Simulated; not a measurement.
# Bands of In₂Te₂ bilayer along high-symmetry lines

In₂Te₂ bilayer, a = 4.250 Å in the plane. These bands were computed with LDA (a plane-wave cutoff of 420 eV and 12 × 12 × 1 k-points). Zero is the top of the valence band.

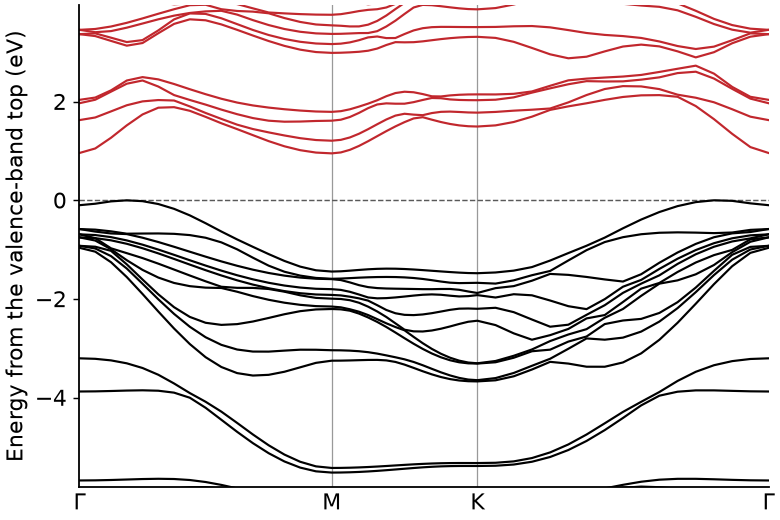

**Where on the path is the highest filled state?** Between Γ and K (about 19 % of the way from Γ). Another maximum, between Γ and M (about 19 % of the way from Γ), lies only 1 meV lower.

**Where is the bottom of the conduction band?** At M.

**Is the gap on this path direct, and how large is it?** Indirect, 0.95 eV; the smallest vertical gap is 1.06 eV.

LDA as a rule gives too small a gap, so the measured one is probably larger. Spin–orbit coupling is left out.

Run time: 45 s on 4 threads of Intel Xeon Platinum 8375C at 2.90GHz (Ice Lake), shared host (SCF, bands and DOS, LDA, InTe, 8 atoms, k-mesh 12×12×1, cutoff 420 eV).
